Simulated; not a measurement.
# CH3Cl2Y (SMILES [CH3][Y]([Cl])[Cl]): a chain of runs

Wanted: a series of 28 runs (UB3LYP5/LANL2DZ, BCCD(T)/LANL2DZ, r2SCAN0/LANL2DZ, CCSD(T)/LANL2DZ) of CH3Cl2Y. 

The results are computed with an electronic-structure code.

## (1) The structure to begin with

CH3Cl2Y: 7 atoms, total charge 0, spin state singlet. As SMILES, `[CH3][Y]([Cl])[Cl]`. The H7–C1 distance was set to 0.990 Å, away from the relaxed value.

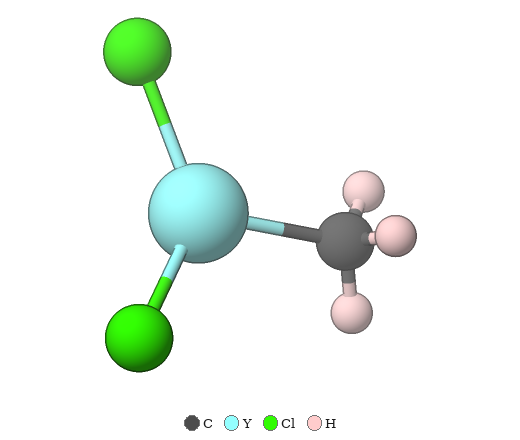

The structure, seen from a chosen angle (carbon dark grey, yttrium light teal, chlorine green, hydrogen pink).

## (2) A single-point energy at UB3LYP5/LANL2DZ (core potential) (run 1)

molecule.yaml

```yaml
crystal:
  periodic: [false, false, false]
  atoms:
    - symbol: C
      position_ang: [-0.126691, 1.138657, -0.136836]
    - symbol: Y
      position_ang: [0.111009, -1.152943, 0.070364]
    - symbol: Cl
      position_ang: [2.379409, -1.946743, 0.567864]
    - symbol: Cl
      position_ang: [-1.818791, -2.477243, -0.667536]
    - symbol: H
      position_ang: [-1.089991, 1.502257, 0.245564]
    - symbol: H
      position_ang: [0.661309, 1.705657, 0.374364]
    - symbol: H
      position_ang: [-0.095100, 1.413800, -1.087100]
basis:
  gaussian: {orbitals: LANL2DZ.json}
magnetization: {spin_polarized: true, initial_magnetization: 0}
hamiltonian: {xc: {name: B3LYP5}}
```

The basis set LANL2DZ is read from a file made from the Basis Set Exchange's data (not shown).

Launch:

```
$ dft run molecule.yaml --threads 1 --pin off --max-ram 2610MiB --events-out events.jsonl --progress --plain --runs-dir runs
```

The log of the run:

```text
Warning: RAYON_NUM_THREADS=1 ignored (pool sized by the plan → 1); use --threads N
Functional definition: B3LYP5
  name "B3LYP5"
  parameter a0 = 0.2
  parameter ax = 0.72
  parameter ac = 0.81
  exchange = (1 - a0 - ax)*slater_x + ax*b88_x + a0*exact_x
  correlation = (1 - ac)*vwn5_c + ac*lyp_c
720 factors; integrals over basis functions are off by at most 5.9e-4 eV
mean field evaluation 1: about -2924.6633 eV, gradient 3.8e1 eV
mean field evaluation 2: about -2891.2463 eV, gradient 6.4e1 eV
mean field evaluation 4: about -2933.1199 eV, gradient 2.4e0 eV
mean field evaluation 8: about -2933.2096 eV, gradient 3.5e-1 eV
mean field evaluation 16: about -2933.2104 eV, gradient 7.8e-5 eV
mean field -2933.21043921 eV, -107.7934954396 hartree, gradient 7.8e-5 eV, S^2 0.000000; 0 other end points of the search recorded, 0 dependent functions left out
reference -2933.21078949 eV, -107.7935083120 hartree; 17, 17 occupied and 36, 36 virtual orbitals, 720 factors
Total energy: -2933.21078949 eV, -107.7935083120 hartree
```

It took 4.2 s on 1 thread of Arm Neoverse V1, shared host; peak memory 0.17 GiB.

## (3) The distorted shape: the energy at UB3LYP5/LANL2DZ (core potential) (run 2)

run.yaml

```yaml
crystal:
  periodic: [false, false, false]
  atoms:
    - {symbol: C, position_ang: [-0.128444, 1.123396, -0.084128]}
    - {symbol: Y, position_ang: [0.109256, -1.168204, 0.123072]}
    - {symbol: Cl, position_ang: [2.377656, -1.962004, 0.620572]}
    - {symbol: Cl, position_ang: [-1.820544, -2.492504, -0.614828]}
    - {symbol: H, position_ang: [-1.091744, 1.486996, 0.298272]}
    - {symbol: H, position_ang: [0.659556, 1.690396, 0.427072]}
    - {symbol: H, position_ang: [-0.095100, 1.413800, -1.087100]}
basis:
  gaussian:
    orbitals: LANL2DZ.json
hamiltonian:
  xc: {name: B3LYP5}
magnetization:
  spin_polarized: true
  initial_magnetization: 0
```

The basis set LANL2DZ is read from a file made from the Basis Set Exchange's data (not shown).

Launch:

```
$ dft run run.yaml --threads 1 --pin off --max-ram 2610MiB --events-out events.jsonl --progress --plain --runs-dir runs
```

The log of the run:

```text
Warning: RAYON_NUM_THREADS=1 ignored (pool sized by the plan → 1); use --threads N
[... 7 set-up lines as earlier in the session ...]
720 factors; integrals over basis functions are off by at most 5.9e-4 eV
mean field evaluation 1: about -2925.0804 eV, gradient 3.8e1 eV
mean field evaluation 2: about -2892.0290 eV, gradient 6.3e1 eV
mean field evaluation 4: about -2933.3271 eV, gradient 2.4e0 eV
mean field evaluation 8: about -2933.4150 eV, gradient 7.3e-2 eV
mean field evaluation 16: about -2933.4151 eV, gradient 3.5e-5 eV
mean field -2933.41505331 eV, -107.8010148690 hartree, gradient 3.5e-5 eV, S^2 0.000000; 0 other end points of the search recorded, 0 dependent functions left out
reference -2933.41540425 eV, -107.8010277659 hartree; 17, 17 occupied and 36, 36 virtual orbitals, 720 factors
Total energy: -2933.41540425 eV, -107.8010277659 hartree
```

It took 4.5 s on 1 thread of Arm Neoverse V1, shared host; peak memory 0.16 GiB.

Runs 3 to 7 aren't shown in full; the table further down has their settings and results.

## (4) Energy and forces at BCCD(T)/LANL2DZ (core potential) (run 8)

input.yaml

```yaml
crystal:
  periodic: [false, false, false]
  atoms:
    - {symbol: C, position_ang: [-0.126691, 1.138657, -0.136836]}
    - {symbol: "Y", position_ang: [0.111009, -1.152943, 0.070364]}
    - {symbol: Cl, position_ang: [2.379409, -1.946743, 0.567864]}
    - {symbol: Cl, position_ang: [-1.818791, -2.477243, -0.667536]}
    - {symbol: H, position_ang: [-1.089991, 1.502257, 0.245564]}
    - {symbol: H, position_ang: [0.661309, 1.705657, 0.374364]}
    - {symbol: H, position_ang: [-0.095100, 1.413800, -1.087100]}
basis:
  gaussian: {orbitals: LANL2DZ.json}
correlation: {method: bccd_t}
output: {forces: true}
```

The basis set LANL2DZ is read from a file made from the Basis Set Exchange's data (not shown).

Launch:

```
$ dft run input.yaml --threads 1 --pin off --max-ram 2610MiB --events-out events.jsonl --progress --plain --runs-dir runs
```

The log of the run:

```text
Warning: RAYON_NUM_THREADS=1 ignored (pool sized by the plan → 1); use --threads N
Functional definition: HF
  name "HF"
  exchange = exact_x
  correlation = 0
720 factors; integrals over basis functions are off by at most 5.9e-4 eV
mean field evaluation 1: about -2900.8162 eV, gradient 3.0e1 eV
mean field evaluation 2: about -2900.8168 eV, gradient 3.0e1 eV
mean field evaluation 4: about -2903.8331 eV, gradient 1.9e0 eV
mean field evaluation 8: about -2903.8576 eV, gradient 3.0e-3 eV
mean field evaluation 16: about -2903.8647 eV, gradient 2.3e-1 eV
mean field -2903.85755866 eV, -106.7147969756 hartree, gradient 4.9e-6 eV, S^2 0.000000; 0 other end points of the search recorded, 0 dependent functions left out
1 core orbitals not correlated: weight in the atoms' cores, before any rotation towards them, 1.000 or more for the frozen orbitals, at most 0.000 for the correlated occupied ones
reference -2903.85755866 eV, -106.7147969756 hartree; 16, 16 occupied and 36, 36 virtual orbitals, 720 factors
second order -6.80981812 eV of doubles, -0.00000000 eV of singles
cycle   1  -7.32624228 eV  change   -5.2e-1 eV  update   8.4e-2
cycle   2  -7.52413167 eV  change   -2.0e-1 eV  update   2.5e-2
cycle   3  -7.58345507 eV  change   -5.9e-2 eV  update   1.4e-2
cycle   4  -7.58250875 eV  change    9.5e-4 eV  update   3.9e-3
cycle   5  -7.58047773 eV  change    2.0e-3 eV  update   1.9e-3
cycle   6  -7.58073555 eV  change   -2.6e-4 eV  update   9.8e-4
cycle   7  -7.58063573 eV  change    1.0e-4 eV  update   3.8e-4
cycle   8  -7.58058537 eV  change    5.0e-5 eV  update   1.3e-4
cycle   9  -7.58061507 eV  change   -3.0e-5 eV  update   4.3e-5
cycle  10  -7.58061183 eV  change    3.2e-6 eV  update   1.5e-5
cycle  11  -7.58061391 eV  change   -2.1e-6 eV  update   4.7e-6
perturbative correction -0.19593518 eV, -0.0072004851 hartree
the calculation of the forces begins
Total energy: -2911.63410776 eV, -107.0005798836 hartree
Atom 0 at    -0.126691     1.138657    -0.136836 Å, force    -0.150137    -1.308729     4.669506 eV/Å
Atom 1 at     0.111009    -1.152943     0.070364 Å, force    -0.114995     0.514255     0.233560 eV/Å
Atom 2 at     2.379409    -1.946743     0.567864 Å, force     1.123061    -0.366732     0.242712 eV/Å
Atom 3 at    -1.818791    -2.477243    -0.667536 Å, force    -0.961407    -0.628432    -0.371704 eV/Å
Atom 4 at    -1.089991     1.502257     0.245564 Å, force    -0.505130     0.092912     0.333723 eV/Å
Atom 5 at     0.661309     1.705657     0.374364 Å, force     0.413417     0.196441     0.397411 eV/Å
Atom 6 at    -0.095100     1.413800    -1.087100 Å, force     0.195191     1.500285    -5.505209 eV/Å
Dipole moment:    -0.114808     0.404323     0.196515 e Å
```

Run time: 12 s. Hardware: 1 thread of Arm Neoverse V1, shared host; peak memory 0.25 GiB.

Runs 9 to 27 aren't shown in full; the table further down has their settings and results.

## (5) The distorted shape: energy and forces at CCSD(T)/LANL2DZ (core potential) (run 28)

in.yaml

```yaml
basis:
  gaussian: {orbitals: LANL2DZ.json}
crystal:
  periodic: [false, false, false]
  atoms:
    - {symbol: C, position_ang: [-0.140729, 1.016402, 0.285397]}
    - {symbol: "Y", position_ang: [0.096971, -1.275198, 0.492597]}
    - {symbol: Cl, position_ang: [2.365371, -2.068998, 0.990097]}
    - {symbol: Cl, position_ang: [-1.832829, -2.599498, -0.245303]}
    - {symbol: H, position_ang: [-1.104029, 1.380002, 0.667797]}
    - {symbol: H, position_ang: [0.647271, 1.583402, 0.796597]}
    - {symbol: H, position_ang: [-0.095100, 1.413800, -1.087100]}
output: {forces: true}
correlation: {method: ccsd_t}
```

The basis set LANL2DZ is read from a file made from the Basis Set Exchange's data (not shown).

Launch:

```
$ dft run in.yaml --threads 1 --pin off --max-ram 2610MiB --events-out events.jsonl --progress --plain --runs-dir runs
```

The log of the run:

```text
Warning: RAYON_NUM_THREADS=1 ignored (pool sized by the plan → 1); use --threads N
[... 4 set-up lines as earlier in the session ...]
720 factors; integrals over basis functions are off by at most 5.3e-4 eV
mean field evaluation 1: about -2900.2325 eV, gradient 2.8e1 eV
mean field evaluation 2: about -2900.2302 eV, gradient 2.8e1 eV
mean field evaluation 4: about -2902.9938 eV, gradient 2.1e0 eV
mean field evaluation 8: about -2903.0233 eV, gradient 3.2e-3 eV
mean field evaluation 16: about -2903.0316 eV, gradient 2.3e-1 eV
mean field -2903.02331546 eV, -106.6841391031 hartree, gradient 4.3e-6 eV, S^2 0.000000; 0 other end points of the search recorded, 0 dependent functions left out
1 core orbitals not correlated: weight in the atoms' cores, before any rotation towards them, 1.000 or more for the frozen orbitals, at most 0.000 for the correlated occupied ones
reference -2903.02331546 eV, -106.6841391031 hartree; 16, 16 occupied and 36, 36 virtual orbitals, 720 factors
second order -7.05547724 eV of doubles, -0.00000000 eV of singles
cycle   1  -7.58449886 eV  change   -5.3e-1 eV  update   9.0e-2
cycle   2  -7.84020378 eV  change   -2.6e-1 eV  update   2.9e-2
cycle   3  -7.92128714 eV  change   -8.1e-2 eV  update   1.5e-2
cycle   4  -7.92421699 eV  change   -2.9e-3 eV  update   4.1e-3
cycle   5  -7.92280027 eV  change    1.4e-3 eV  update   1.9e-3
cycle   6  -7.92329999 eV  change   -5.0e-4 eV  update   9.5e-4
cycle   7  -7.92340152 eV  change   -1.0e-4 eV  update   4.1e-4
cycle   8  -7.92333114 eV  change    7.0e-5 eV  update   1.5e-4
cycle   9  -7.92331984 eV  change    1.1e-5 eV  update   5.3e-5
cycle  10  -7.92330812 eV  change    1.2e-5 eV  update   2.0e-5
cycle  11  -7.92330670 eV  change    1.4e-6 eV  update   8.6e-6
cycle  12  -7.92330843 eV  change   -1.7e-6 eV  update   4.2e-6
perturbative correction -0.19146673 eV, -0.0070362726 hartree
the calculation of the forces begins
Total energy: -2911.13809061 eV, -106.9823515898 hartree
Atom 0 at    -0.140729     1.016402     0.285397 Å, force     0.156601     0.712882    -3.448857 eV/Å
Atom 1 at     0.096971    -1.275198     0.492597 Å, force    -0.114323     0.566860    -0.048559 eV/Å
Atom 2 at     2.365371    -2.068998     0.990097 Å, force     1.108144    -0.366209     0.253371 eV/Å
Atom 3 at    -1.832829    -2.599498    -0.245303 Å, force    -0.942935    -0.631058    -0.344746 eV/Å
Atom 4 at    -1.104029     1.380002     0.667797 Å, force    -0.596714     0.325083    -0.126919 eV/Å
Atom 5 at     0.647271     1.583402     0.796597 Å, force     0.516696     0.449772    -0.040470 eV/Å
Atom 6 at    -0.095100     1.413800    -1.087100 Å, force    -0.127467    -1.057329     3.756180 eV/Å
Dipole moment:    -0.120330     0.378383     0.290459 e Å
```

Run time: 9.9 s. Hardware: 1 thread of Arm Neoverse V1, shared host; peak memory 0.2 GiB.

## (6) The series

```csv
run,level,task,frozen core orbitals,bond length,energy (Eh),wall time
1,UB3LYP5/LANL2DZ (core potential),energy,–,0.9898,-107.793508,4.2 s
2,UB3LYP5/LANL2DZ (core potential),energy,–,1.0447,-107.801028,4.5 s
3,UB3LYP5/LANL2DZ (core potential),energy,–,1.0997,-107.803549,4.5 s
4,UB3LYP5/LANL2DZ (core potential),energy,–,1.1547,-107.802407,4.5 s
5,UB3LYP5/LANL2DZ (core potential),gradient,–,1.2097,-107.798619,5.1 s
6,UB3LYP5/LANL2DZ (core potential),gradient,–,1.3197,-107.785968,5.1 s
7,UB3LYP5/LANL2DZ (core potential),gradient,–,1.4296,-107.769707,5.4 s
8,BCCD(T)/LANL2DZ (core potential),gradient,1,0.9898,-107.000580,12 s
9,BCCD(T)/LANL2DZ (core potential),energy,1,1.0447,-107.008978,3 s
10,BCCD(T)/LANL2DZ (core potential),gradient,1,1.0997,-107.012274,12 s
11,BCCD(T)/LANL2DZ (core potential),gradient,1,1.1547,-107.011834,12 s
12,BCCD(T)/LANL2DZ (core potential),gradient,1,1.2097,-107.008702,13 s
13,BCCD(T)/LANL2DZ (core potential),energy,1,1.3197,-106.997327,3.3 s
14,BCCD(T)/LANL2DZ (core potential),gradient,1,1.4296,-106.982420,13 s
15,r2SCAN0/LANL2DZ (core potential),energy,–,0.9898,-107.864001,5.1 s
16,r2SCAN0/LANL2DZ (core potential),energy,–,1.0447,-107.871210,5.1 s
17,r2SCAN0/LANL2DZ (core potential),energy,–,1.0997,-107.873370,4.8 s
18,r2SCAN0/LANL2DZ (core potential),gradient,–,1.1547,-107.871826,6 s
19,r2SCAN0/LANL2DZ (core potential),gradient,–,1.2097,-107.867602,6 s
20,r2SCAN0/LANL2DZ (core potential),gradient,–,1.3197,-107.854001,6 s
21,r2SCAN0/LANL2DZ (core potential),energy,–,1.4296,-107.836713,5.1 s
22,CCSD(T)/LANL2DZ (core potential),energy,1,0.9898,-107.000512,2.4 s
23,CCSD(T)/LANL2DZ (core potential),energy,1,1.0447,-107.008909,2.4 s
24,CCSD(T)/LANL2DZ (core potential),gradient,1,1.0997,-107.012203,9.9 s
25,CCSD(T)/LANL2DZ (core potential),gradient,1,1.1547,-107.011762,9.9 s
26,CCSD(T)/LANL2DZ (core potential),gradient,1,1.2097,-107.008630,9.9 s
27,CCSD(T)/LANL2DZ (core potential),energy,1,1.3197,-106.997256,2.3 s
28,CCSD(T)/LANL2DZ (core potential),gradient,1,1.4296,-106.982352,9.9 s
```

## (7) Summary of results

| quantity | value |
| --- | --- |
| distorted shape, run 28: total energy | -106.98235 Eh |
| distorted shape, run 28: dipole moment (correlated density) | 2.36 D |
| distorted shape, run 28: correlation energy (1 core orbital frozen) | -298.2 mEh |
| distorted shape, run 28: (T) correction | -7.04 mEh |
| distorted shape, run 28: T1 diagnostic | 0.013 |
| distorted shape, run 28: largest force on an atom | 3.904 eV/Å |

What this shows: Over runs 7, 14, 28 the dipole moment (its size) runs from 2.36 D (BCCD(T)/LANL2DZ) to 2.45 D (UB3LYP5/LANL2DZ). Totals of different functionals can't be ranked against each other. All runs together took 3.1 min, the longest 13 s.
